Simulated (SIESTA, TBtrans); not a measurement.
# 13 atomic layers of GaAs(001), As-terminated, between Fe(100) leads (relaxed at zero bias, lead layers held): electron transport

A study of how the conductance of 13 atomic layers of GaAs(001), As-terminated, between Fe(100) leads (relaxed at zero bias, lead layers held) changes with the level of theory. The current runs along the third cell vector; the first and last atoms are layers of the leads.

Method: PBE, numerical atomic orbitals (DZP), PseudoDojo norm-conserving files converted to PSML; other levels are named step by step, in the first sound run; inputs show where later runs differ, in SIESTA 5.4.2 and TBtrans 5.4.2.

## Step 1: Set-up

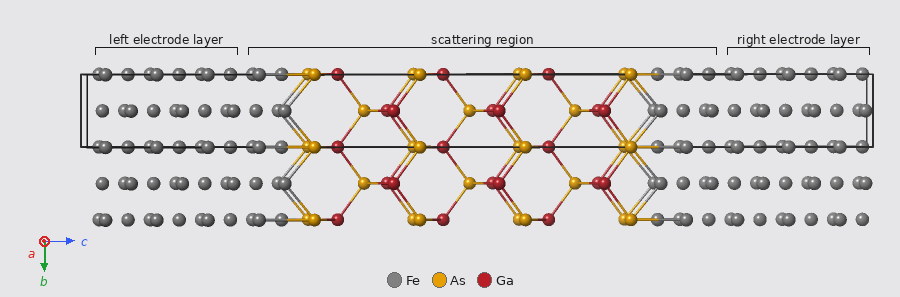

Start, viewed from the side, with the c axis across the page; iron grey, arsenic orange, gallium red. 1×2×1 cells are drawn. Some periodic images of atoms are drawn too.

The cell holds 47 atoms: 34 Fe, 7 As and 6 Ga. Cell: a = 4.002 Å, b = 4.002 Å, c = 43.422 Å, α = 90.0°, β = 90.0°, γ = 90.0°. Regions: left electrode layer, 12 atoms (12 Fe); scattering region, 23 atoms (10 Fe, 7 As and 6 Ga); right electrode layer, 12 atoms (12 Fe). The structure's axis is c.

## Step 2: Relaxation with the leads held

Contact distances set the coupling to the leads, so they are relaxed before any transport step; the lead layers are held so that they stay copies of the electrode cell.

Input file RELAX.fdf:

```
SystemLabel RELAX
NumberOfAtoms 47
NumberOfSpecies 3
%block ChemicalSpeciesLabel
  1 26 Fe
  2 33 As
  3 31 Ga
%endblock ChemicalSpeciesLabel
LatticeConstant 1.0 Ang
%block LatticeVectors
  4.002224 0.000000 0.000000
  0.000000 4.002224 0.000000
  0.000000 0.000000 43.421556
%endblock LatticeVectors
AtomicCoordinatesFormat Ang
%block AtomicCoordinatesAndAtomicSpecies
  0.000000 0.000000 0.707500 1
  2.001112 2.001112 0.707500 1
  2.001112 0.000000 2.122500 1
  0.000000 2.001112 2.122500 1
  0.000000 0.000000 3.537500 1
  2.001112 2.001112 3.537500 1
  2.001112 0.000000 4.952500 1
  0.000000 2.001112 4.952500 1
  0.000000 0.000000 6.367500 1
  2.001112 2.001112 6.367500 1
  2.001112 0.000000 7.782500 1
  0.000000 2.001112 7.782500 1
  0.000000 0.000000 9.197500 1
  2.001112 2.001112 9.197500 1
  2.001112 0.000000 10.612500 1
  0.000000 2.001112 10.612500 1
  0.000000 0.000000 12.256778 2
  2.001112 0.000000 13.714528 3
  2.001112 2.001112 15.172278 2
  0.000000 2.001112 16.630028 3
  0.000000 0.000000 18.087778 2
  2.001112 0.000000 19.545528 3
  2.001112 2.001112 21.003278 2
  0.000000 2.001112 22.461028 3
  0.000000 0.000000 23.918778 2
  2.001112 0.000000 25.376528 3
  2.001112 2.001112 26.834278 2
  0.000000 2.001112 28.292028 3
  0.000000 0.000000 29.749778 2
  2.001112 0.000000 31.394056 1
  0.000000 2.001112 31.394056 1
  0.000000 0.000000 32.809056 1
  2.001112 2.001112 32.809056 1
  2.001112 0.000000 34.224056 1
  0.000000 2.001112 34.224056 1
  0.000000 0.000000 35.639056 1
  2.001112 2.001112 35.639056 1
  2.001112 0.000000 37.054056 1
  0.000000 2.001112 37.054056 1
  0.000000 0.000000 38.469056 1
  2.001112 2.001112 38.469056 1
  2.001112 0.000000 39.884056 1
  0.000000 2.001112 39.884056 1
  0.000000 0.000000 41.299056 1
  2.001112 2.001112 41.299056 1
  2.001112 0.000000 42.714056 1
  0.000000 2.001112 42.714056 1
%endblock AtomicCoordinatesAndAtomicSpecies
%block DM.InitSpin
  1 2.50
  2 2.50
  3 2.50
  4 2.50
  5 2.50
  6 2.50
  7 2.50
  8 2.50
  9 2.50
  10 2.50
  11 2.50
  12 2.50
  13 2.50
  14 2.50
  15 2.50
  16 2.50
  30 2.50
  31 2.50
  32 2.50
  33 2.50
  34 2.50
  35 2.50
  36 2.50
  37 2.50
  38 2.50
  39 2.50
  40 2.50
  41 2.50
  42 2.50
  43 2.50
  44 2.50
  45 2.50
  46 2.50
  47 2.50
%endblock DM.InitSpin
XC.Functional GGA
XC.Authors PBE
PAO.BasisSize DZP
PAO.EnergyShift 0.01 Ry
PAO.SplitNorm 0.15
Mesh.Cutoff 200 Ry
ElectronicTemperature 1200 K
Spin polarized
MaxSCFIterations 70
SCF.MustConverge true
SCF.DM.Tolerance 0.001
SCF.H.Tolerance 0.01 eV
SCF.Mixer.Method Pulay
SCF.Mixer.Weight 0.06
SCF.Mixer.History 8
WriteMullikenPop 1
%block kgrid.MonkhorstPack
  3 0 0 0.0
  0 3 0 0.0
  0 0 1 0.0
%endblock kgrid.MonkhorstPack
MD.TypeOfRun Broyden
MD.Steps 14
MD.MaxForceTol 0.1 eV/Ang
MD.MaxDispl 0.15 Ang
Geometry.Must.Converge false
WriteForces true
WriteMDXmol true
%block Geometry.Constraints
  atom [1 -- 12]
  atom [36 -- 47]
%endblock Geometry.Constraints
```

Command:

```sh
$ OMP_NUM_THREADS=1 mpirun -n 8 siesta RELAX.fdf > relax.out
```

The log of the run:

```text
[set-up: chosen lines alone; mixer, timer, moment and ruler lines and repeats of a warning are left out throughout]
                           *  WELCOME TO SIESTA  *
reinit: Reading from file RELAX.fdf
reinit: System Label: RELAX
Semicore shell(s) with  8 electrons included in the valence for Fe
Semicore shell(s) with 10 electrons included in the valence for As
Semicore shell(s) with 10 electrons included in the valence for Ga
%block PAO.Basis                 # Define Basis set
# WARNING: This information might be incomplete!
Fe                    5                    # Species label, number of l-shells
 n=3   0   1                         # n, l, Nzeta
   2.379
   1.000
 n=4   0   2                         # n, l, Nzeta
   6.575      4.796
   1.000      1.000
 n=3   1   1                         # n, l, Nzeta
   2.635
   1.000
 n=4   1   1                         # n, l, Nzeta
   6.575
   1.000
 n=3   2   2                         # n, l, Nzeta
   4.098      2.575
   1.000      1.000
As                    4                    # Species label, number of l-shells
 n=4   0   2                         # n, l, Nzeta
   4.878      3.442
   1.000      1.000
 n=4   1   2                         # n, l, Nzeta
   6.330      4.543
   1.000      1.000
 n=3   2   1                         # n, l, Nzeta
   2.547
   1.000
 n=4   2   1                         # n, l, Nzeta
   6.330
   1.000
Ga                    4                    # Species label, number of l-shells
 n=4   0   2                         # n, l, Nzeta
   5.761      4.135
   1.000      1.000
 n=4   1   2                         # n, l, Nzeta
   7.969      5.866
   1.000      1.000
 n=3   2   1                         # n, l, Nzeta
   3.094
   1.000
 n=4   2   1                         # n, l, Nzeta
   7.969
   1.000
%endblock PAO.Basis
siesta: System type = bulk
initatomlists: Number of atoms, orbitals, and projectors:     47   880   846
redata: Spin configuration                          = collinear
redata: Mesh Cutoff                                 =   200.0000 Ry
redata: Max. number of SCF Iter                     =       70
Total number of electrons:   727.000000
siesta: k-grid: Number of k-points = 5
  [ 1 -- 12 ]
  [ 36 -- 47 ]
                        Begin Broyden opt. move =      0
Attempting to read DM from file... Failed...
InitMesh: MESH = 36 x 36 x 384 = 497664
InitMesh: Mesh cutoff (required, used) =   200.000   216.149 Ry
[...]
iscf     Eharris(eV)        E_KS(eV)     FreeEng(eV)     dDmax    Ef(eV) dHmax(eV)
   scf:    1  -147906.093100  -148409.969210  -148411.316759  0.469120 -2.243223 58.382186
   scf:    2  -111684.064210  -136754.421701  -136755.880983  0.262730 -3.884350804.633049
   scf:    3  -133435.179407  -146236.392803  -146238.058861  0.562953 -2.777099386.303062
   scf:    4  -148845.870840  -148462.795415  -148464.025167  0.297439 -2.848123 56.005727
   scf:    5  -148560.991249  -148536.049310  -148537.269990  0.134522 -2.913977 30.042248
   scf:    6  -148207.468971  -148437.999014  -148439.192873  0.124456 -3.030473 87.877646
   scf:    7  -148579.702477  -148573.519076  -148574.710320  0.161262 -3.417584 14.963546
   scf:    8  -148596.982863  -148589.770404  -148590.987833  0.064701 -3.761898 13.128660
   scf:    9  -148583.980786  -148594.166151  -148595.388215  0.067320 -3.998950 14.325818
   scf:   10  -148589.730394  -148596.912722  -148598.119567  0.093225 -4.141318 18.610387
   scf:   11  -148603.432101  -148602.337156  -148603.554176  0.017769 -4.038733  3.867721
   scf:   12  -148603.718465  -148603.370852  -148604.598273  0.016118 -4.123645  1.570024
[... 77 or more further cycles, with the geometry moves between them ...]
   scf:    1  -148599.288759  -148602.560242  -148603.726615  0.016233 -4.130060 10.199553
   scf:    2   567755.081214    89930.241394    89929.472941  0.924223 -3.315979**********
   scf:    3  -149061.001567  -148584.999389  -148586.129408  0.919742 -4.146202 32.930227
   scf:    4  -148605.205592  -148603.300005  -148604.458279  0.041845 -4.124666  7.851712
   scf:    5  -148604.043644  -148603.783709  -148604.944685  0.010317 -4.124046  4.494108
   scf:    6  -148604.221956  -148604.125419  -148605.289603  0.007736 -4.124807  1.270212
   scf:    7  -148604.167667  -148604.164026  -148605.327724  0.001465 -4.126023  0.365192
   scf:    8  -148604.166332  -148604.165473  -148605.329372  0.000318 -4.126023  0.202491
   scf:    9  -148604.164831  -148604.165837  -148605.330042  0.001001 -4.126371  0.099906
   scf:   10  -148604.165966  -148604.166035  -148605.330183  0.000325 -4.126367  0.040960
   scf:   11  -148604.165944  -148604.166000  -148605.330207  0.000161 -4.126414  0.011329
   scf:   12  -148604.166006  -148604.166003  -148605.330211  0.000043 -4.126451  0.009442
SCF Convergence by DM+H criterion
max |DM_out - DM_in|         :     0.0000433313
max |H_out - H_in|      (eV) :     0.0094424166
SCF cycle converged after 12 iterations
[...]
siesta: E_KS(eV) =          -148604.1660
[...]
Max    0.074293    constrained
[...]
[... cut ...]
[...]
outcoor: Relaxed atomic coordinates (Ang):
[...]
siesta: Final energy (eV):
siesta:  Band Struct. =  -24006.534144
siesta:       Kinetic =   78125.655009
siesta:       Hartree =  442339.425548
siesta:         Edftu =       0.000000
siesta:       Eso     =       0.000000
siesta:    Ext. field =       0.000000
siesta:         Exch. =  -23109.575783
siesta:         Corr. =   -1302.915350
siesta:     Bulk bias =       0.000000
siesta:   Exch.-corr. =  -24412.491133
siesta:  Ion-electron = -965016.214945
siesta:       Ion-ion =  320359.459517
siesta:       Ekinion =       0.000000
siesta: D3 dispersion =       0.000000
siesta:         Total = -148604.166003
siesta:         Fermi =      -4.126451
[...]
WARNING: BASIS_ENTHALPY and BASIS_HARRIS_ENTHALPY files are deprecated. They will be removed in future releases.
[...]
Job completed
Job completed
```

The job ended after 27 min (8 MPI ranks of Arm Neoverse V2, shared host; peak memory 2.1 GiB).

Step by step:

| step | energy less that of the first step (eV) |
| --- | --- |
| 1 | 0.0000 |
| 2 | -0.0755 |
| 4 | -0.2004 |
| 5 | -0.2218 |
| 7 | -0.2177 |
| 8 | -0.2148 |
| 10 | -0.2226 |
| 11 | -0.2244 |
| 13 | -0.2252 |
| 14 | -0.2283 |

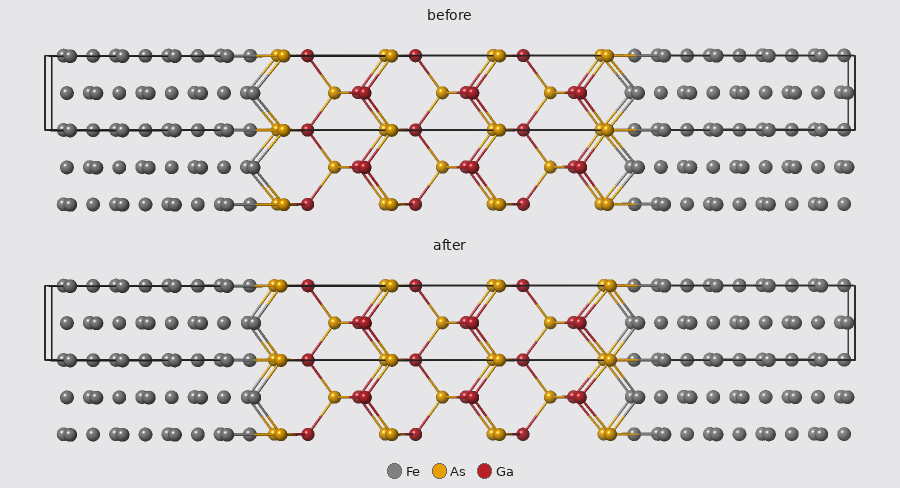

Before and after, at one scale.

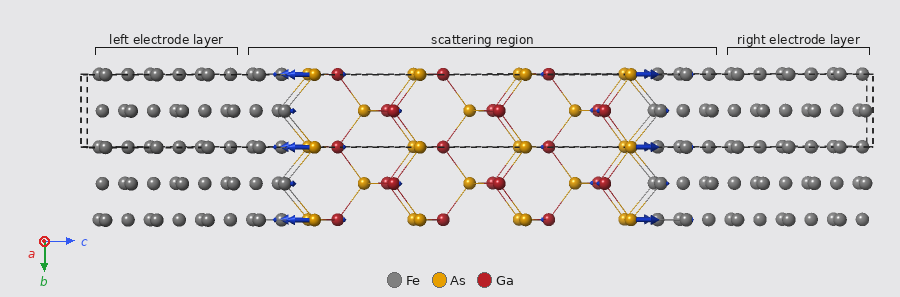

Displacements in the relaxation, exaggerated; the longest in the cell stands for 0.16 Å. 1×2×1 cells are drawn. Some periodic images of atoms are drawn too.

The atoms that moved most (Å):

| atom | dx | dy | dz | length |
| --- | --- | --- | --- | --- |
| As17 | 0.000 | 0.000 | -0.158 | 0.158 |
| As29 | 0.000 | 0.000 | 0.158 | 0.158 |
| Fe16 | 0.000 | 0.000 | 0.041 | 0.041 |
| Fe30 | 0.000 | 0.000 | -0.034 | 0.034 |
| Fe15 | 0.000 | 0.000 | -0.023 | 0.023 |
| Ga18 | 0.000 | 0.000 | 0.023 | 0.023 |
| Ga28 | 0.000 | 0.000 | -0.023 | 0.023 |
| Ga20 | 0.000 | 0.000 | 0.022 | 0.022 |

This step gave:

- free energy: -148605.3302 eV
- Fermi energy: -4.126 eV
- orbitals: 880
- largest force component on a free atom: 0.07429 eV/Å
- geometry steps: 15

Mulliken moment by element, in μB:

| element | atoms | mean | spread (r.m.s.) | least | largest |
| --- | --- | --- | --- | --- | --- |
| Fe | 34 | 2.29 | 0.12 | 2.22 | 2.59 |
| As | 7 | -0.02 | 0.04 | -0.09 | 0.01 |
| Ga | 6 | 0.00 | 0.01 | -0.01 | 0.01 |

The atoms farthest from the mean of their element:

| atom | x, y, z (Å) | Mulliken moment (μB) |
| --- | --- | --- |
| Fe31 | 0.00, 2.00, 31.41 | 2.59 |
| Fe15 | 2.00, 0.00, 10.59 | 2.58 |
| Fe30 | 2.00, 0.00, 31.36 | 2.57 |
| Fe16 | 0.00, 2.00, 10.65 | 2.57 |
| Fe33 | 2.00, 2.00, 32.82 | 2.40 |
| Fe14 | 2.00, 2.00, 9.19 | 2.40 |
| Fe8 | 0.00, 2.00, 4.95 | 2.22 |
| Fe47 | 0.00, 2.00, 42.71 | 2.22 |

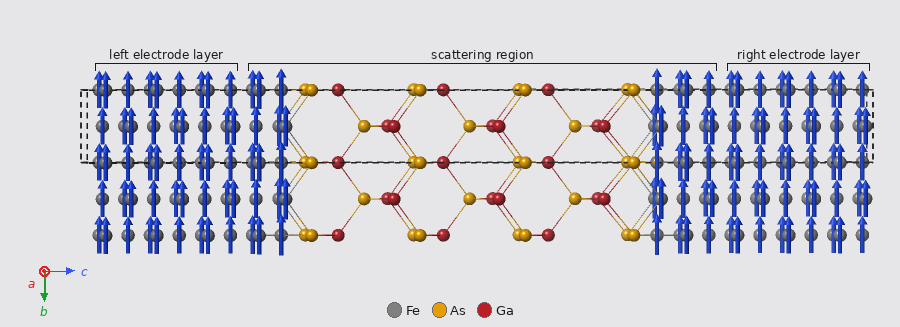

Mulliken moment as arrows, the longest 2.59 μB. Up and down stand for the sign. Arrows give size and sign along the axis of quantisation, drawn up and down the page. 1×2×1 cells are drawn. Some periodic images of atoms are drawn too.

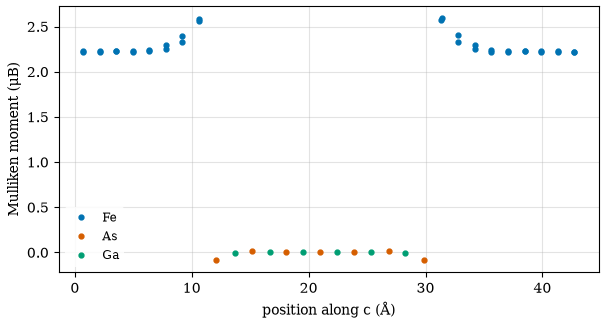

Mulliken moment along the cell.

The path lists 10 of the run's 15 geometries, picked evenly, with step numbers rebuilt afterwards that can be off by one. From the first geometry to the last the energy changes by -0.228 eV.

## Step 3: Bulk run of the lead

This step: PBE, numerical atomic orbitals (DZP), PseudoDojo norm-conserving files converted to PSML; periodic bulk run (SIESTA 5.4.2).

System of this step: principal layer of the lead. The cell holds 12 atoms: 12 Fe. Its edges and angles: a = 4.002 Å, b = 4.002 Å, c = 8.490 Å, α = 90.0°, β = 90.0°, γ = 90.0°. The structure's axis is c.

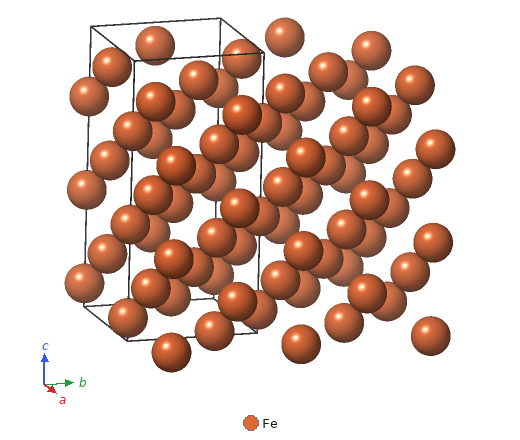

The cell of this step (iron orange). 2×2×1 cells are drawn. Some periodic images of atoms are drawn too.

First the electrode alone: a periodic run of one principal layer, saved for the self-energies. Its Fermi level is the reference for all that follows.

Input file ELEC.fdf:

```
SystemLabel ELEC
NumberOfAtoms 12
NumberOfSpecies 3
%block ChemicalSpeciesLabel
  1 26 Fe
  2 33 As
  3 31 Ga
%endblock ChemicalSpeciesLabel
LatticeConstant 1.0 Ang
%block LatticeVectors
  4.002224 0.000000 0.000000
  0.000000 4.002224 0.000000
  0.000000 0.000000 8.490000
%endblock LatticeVectors
AtomicCoordinatesFormat Ang
%block AtomicCoordinatesAndAtomicSpecies
  0.000000 0.000000 0.707500 1
  2.001112 2.001112 0.707500 1
  2.001112 0.000000 2.122500 1
  0.000000 2.001112 2.122500 1
  0.000000 0.000000 3.537500 1
  2.001112 2.001112 3.537500 1
  2.001112 0.000000 4.952500 1
  0.000000 2.001112 4.952500 1
  0.000000 0.000000 6.367500 1
  2.001112 2.001112 6.367500 1
  2.001112 0.000000 7.782500 1
  0.000000 2.001112 7.782500 1
%endblock AtomicCoordinatesAndAtomicSpecies
%block DM.InitSpin
  1 2.50
  2 2.50
  3 2.50
  4 2.50
  5 2.50
  6 2.50
  7 2.50
  8 2.50
  9 2.50
  10 2.50
  11 2.50
  12 2.50
%endblock DM.InitSpin
XC.Functional GGA
XC.Authors PBE
PAO.BasisSize DZP
PAO.EnergyShift 0.01 Ry
PAO.SplitNorm 0.15
Mesh.Cutoff 300 Ry
ElectronicTemperature 300 K
Spin polarized
MaxSCFIterations 200
SCF.MustConverge true
SCF.DM.Tolerance 0.0001
SCF.H.Tolerance 0.001 eV
SCF.Mixer.Method Pulay
SCF.Mixer.Weight 0.05
SCF.Mixer.History 10
WriteMullikenPop 1
%block kgrid.MonkhorstPack
  6 0 0 0.0
  0 6 0 0.0
  0 0 12 0.0
%endblock kgrid.MonkhorstPack
Diag.ParallelOverK true
TS.HS.Save true
TS.DE.Save true
```

Command:

```sh
$ OMP_NUM_THREADS=1 mpirun -n 8 siesta ELEC.fdf > periodic.lead.out
```

The log of the run:

```text
[set-up: chosen lines alone; mixer, timer, moment and ruler lines and repeats of a warning are left out throughout]
                           *  WELCOME TO SIESTA  *
reinit: Reading from file ELEC.fdf
reinit: System Label: ELEC
Semicore shell(s) with  8 electrons included in the valence for Fe
Semicore shell(s) with 10 electrons included in the valence for As
Semicore shell(s) with 10 electrons included in the valence for Ga
%block PAO.Basis                 # Define Basis set
# WARNING: This information might be incomplete!
Fe                    5                    # Species label, number of l-shells
 n=3   0   1                         # n, l, Nzeta
   2.379
   1.000
 n=4   0   2                         # n, l, Nzeta
   6.575      4.796
   1.000      1.000
 n=3   1   1                         # n, l, Nzeta
   2.635
   1.000
 n=4   1   1                         # n, l, Nzeta
   6.575
   1.000
 n=3   2   2                         # n, l, Nzeta
   4.098      2.575
   1.000      1.000
As                    4                    # Species label, number of l-shells
 n=4   0   2                         # n, l, Nzeta
   4.878      3.442
   1.000      1.000
 n=4   1   2                         # n, l, Nzeta
   6.330      4.543
   1.000      1.000
 n=3   2   1                         # n, l, Nzeta
   2.547
   1.000
 n=4   2   1                         # n, l, Nzeta
   6.330
   1.000
Ga                    4                    # Species label, number of l-shells
 n=4   0   2                         # n, l, Nzeta
   5.761      4.135
   1.000      1.000
 n=4   1   2                         # n, l, Nzeta
   7.969      5.866
   1.000      1.000
 n=3   2   1                         # n, l, Nzeta
   3.094
   1.000
 n=4   2   1                         # n, l, Nzeta
   7.969
   1.000
%endblock PAO.Basis
siesta: System type = bulk
initatomlists: Number of atoms, orbitals, and projectors:     12   228   216
redata: Spin configuration                          = collinear
redata: Mesh Cutoff                                 =   300.0000 Ry
redata: Max. number of SCF Iter                     =      200
Total number of electrons:   192.000000
siesta: k-grid: Number of k-points = 240
Attempting to read DM from file... Failed...
InitMesh: MESH = 48 x 48 x 90 = 207360
InitMesh: Mesh cutoff (required, used) =   300.000   310.579 Ry
[...]
iscf     Eharris(eV)        E_KS(eV)     FreeEng(eV)     dDmax    Ef(eV) dHmax(eV)
   scf:    1   -40762.544081   -40880.024378   -40880.044632  0.476483 -2.216763 11.382260
   scf:    2   -40898.019531   -40889.247232   -40889.270209  0.043754 -2.578233  9.795123
   scf:    3   -40921.510044   -40915.604597   -40915.634112  0.238028 -4.828814  0.719027
   scf:    4   -40915.301884   -40915.642905   -40915.673283  0.023553 -4.565821  0.839085
   scf:    5   -40916.151918   -40915.890375   -40915.919462  0.038022 -4.657958  0.258410
   scf:    6   -40915.930461   -40915.914715   -40915.943966  0.004598 -4.704179  0.086423
   scf:    7   -40915.912724   -40915.917021   -40915.946484  0.008987 -4.748558  0.094943
   scf:    8   -40915.920448   -40915.919675   -40915.948928  0.001899 -4.727437  0.006093
   scf:    9   -40915.919744   -40915.919717   -40915.948949  0.000374 -4.728398  0.003354
   scf:   10   -40915.919711   -40915.919714   -40915.948948  0.000023 -4.728473  0.003535
   scf:   11   -40915.919717   -40915.919715   -40915.948949  0.000012 -4.728468  0.003492
   scf:   12   -40915.919753   -40915.919735   -40915.948951  0.000126 -4.727093  0.000810
mix: Pulay -- inversion failed, > SVD [rank/size] 7 / 9
   scf:   13   -40915.919733   -40915.919734   -40915.948951  0.000009 -4.727110  0.000733
SCF Convergence by DM+H criterion
max |DM_out - DM_in|         :     0.0000090428
max |H_out - H_in|      (eV) :     0.0007326962
SCF cycle converged after 13 iterations
[...]
siesta: E_KS(eV) =           -40915.9197
[...]
Max    0.000000    constrained
[...]
siesta: Final energy (eV):
siesta:  Band Struct. =   -6998.887456
siesta:       Kinetic =   18810.430183
siesta:       Hartree =    9997.167216
siesta:         Edftu =       0.000000
siesta:       Eso     =       0.000000
siesta:    Ext. field =       0.000000
siesta:         Exch. =   -5493.551747
siesta:         Corr. =    -315.207046
siesta:     Bulk bias =       0.000000
siesta:   Exch.-corr. =   -5808.758793
siesta:  Ion-electron =  -39971.668689
siesta:       Ion-ion =  -23943.089651
siesta:       Ekinion =       0.000000
siesta: D3 dispersion =       0.000000
siesta:         Total =  -40915.919734
siesta:         Fermi =      -4.727110
[...]
WARNING: BASIS_ENTHALPY and BASIS_HARRIS_ENTHALPY files are deprecated. They will be removed in future releases.
[...]
Mulliken Atomic Populations:
Atom #   charge [q] valence [e]      Sz [e]  Species
     1     0.000000   16.000000    2.223468  Fe
     2     0.000000   16.000000    2.223468  Fe
     3     0.000000   16.000000    2.223468  Fe
     4    -0.000000   16.000000    2.223468  Fe
     5     0.000000   16.000000    2.223468  Fe
     6    -0.000000   16.000000    2.223468  Fe
     7     0.000000   16.000000    2.223468  Fe
     8    -0.000000   16.000000    2.223468  Fe
     9     0.000000   16.000000    2.223468  Fe
    10    -0.000000   16.000000    2.223468  Fe
    11    -0.000000   16.000000    2.223468  Fe
    12    -0.000000   16.000000    2.223468  Fe
-------------------------------------------
 Total    -0.000000               26.681613
[...]
Job completed
Job completed
```

Elapsed: 45 s, on 8 MPI ranks; peak memory 1.8 GiB.

Numbers from this step:

* free energy: -40915.9490 eV
* Fermi energy: -4.727 eV
* orbitals: 228
* largest coupling past the next principal layer: 0 eV

Mulliken moment by atom:

| atom | Mulliken moment (μB) |
| --- | --- |
| Fe1 | 2.22 |
| Fe2 | 2.22 |
| Fe3 | 2.22 |
| Fe4 | 2.22 |
| Fe5 | 2.22 |
| Fe6 | 2.22 |
| Fe7 | 2.22 |
| Fe8 | 2.22 |
| Fe9 | 2.22 |
| Fe10 | 2.22 |
| Fe11 | 2.22 |
| Fe12 | 2.22 |

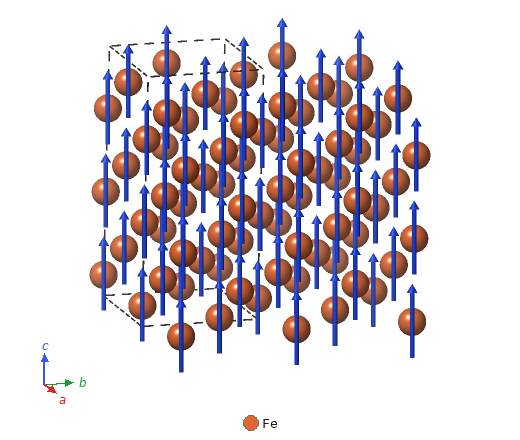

Mulliken moment as arrows, the longest 2.22 μB. Up and down stand for the sign. Arrows give size and sign along the axis of quantisation, drawn up and down the page. 2×2×1 cells are drawn. Some periodic images of atoms are drawn too.

SIESTA lists orbital radii in bohr. The longest on the lead's atoms, 6.58 bohr, is 3.48 Å, so two such orbitals overlap up to 6.96 Å; the nearest atoms of layers two apart are 10.11 Å apart. The projectors of the pseudopotentials let the Hamiltonian reach a little farther than the overlap.

A principal layer may touch only the next one. The stored Hamiltonian has no element past the next layer.

[end of part 1 of 4]

[Logs are printed without paths, hosts, clocks, repeated set-up lines and the standing remarks that a program may print on its own settings, such as how far it seeks lower states.]

[Hosts, paths, dates, database ids (printed as entryN), source tags and the programs' standing remarks are cut or masked in the printed files.]

[The hand estimate by Mott's formula is printed only where it lies within 25 % of the full integral.]
